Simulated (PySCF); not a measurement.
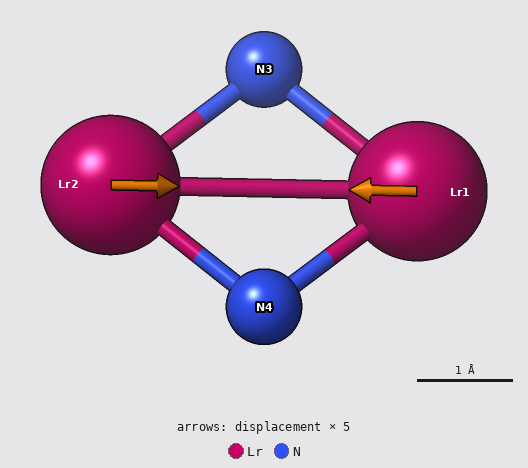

A relaxation of Lr2N2. The starting structure is drawn; orange arrows show the displacements, magnified 5 times. The two geometries are superimposed by the best rigid fit.

A ball-and-stick model, seen at a tilt.

All numbers below come from PySCF 2.14.0, RKS PBE0, Lr Stuttgart RSC 1997 with ECP60, N def2-SVP; non-relativistic Hamiltonian with scalar-relativistic core potentials; density fitting.

Input
```
mol = gto.M(atom='''
Lr     0.00000     0.00000     1.61700
Lr    -0.00000    -0.00000    -1.61700
N      1.38280    -0.00000    -0.00000
N     -1.38280     0.00000     0.00000''',
    basis={'Lr': 'Stuttgart RSC 1997', 'N': 'def2-SVP'},
    ecp={'Lr': 'Stuttgart RSC 1997'},
    charge=0, spin=0)
mf = dft.RKS(mol, xc='PBE0')
mf.grids.atom_grid = (50, 194)  # f atoms: at least (60, 302), unpruned
mf = mf.density_fit()  # Lr AutoAux, N def2-universal-JKFIT
mf.conv_tol = 1e-08; mf.max_cycle = 55
mf.kernel(dm0)
# quasi-Newton relaxation in Cartesian coordinates to a largest gradient under 0.00045 Eh/bohr, steps kept in the point group
```

Run as
```bash
OMP_NUM_THREADS=4 python run.py
```

**Atoms of which element are displaced furthest, and by how much?**

Lawrencium: up to 0.15 Å, against 0.01 Å for nitrogen.

**Describe the change and its energy.**

The largest moves after the best rigid fit, 0.15 Å, are those of Lr1 and Lr2. By element the largest moves are Lr 0.15 Å, N 0.01 Å. Some distances before and after: Lr1–Lr2 3.234 → 2.940 Å, Lr1–N3 2.128 → 2.014 Å. Bond angles that change, for instance: N3–Lr1–N4 81.1° → 86.2°, Lr1–N3–Lr2 98.9° → 93.8°, Lr2–Lr1–N3 40.5° → 43.1°. After 4 geometry steps the energy has fallen by 18.2 kcal/mol. The largest force component goes from 4.8 to 0.0024 eV/Å.

Run time: the PySCF run behind this (4 atoms in its input) needed 62 s of wall time on 4 threads of AMD EPYC 9R45 (Zen 5). The host was shared with other jobs.
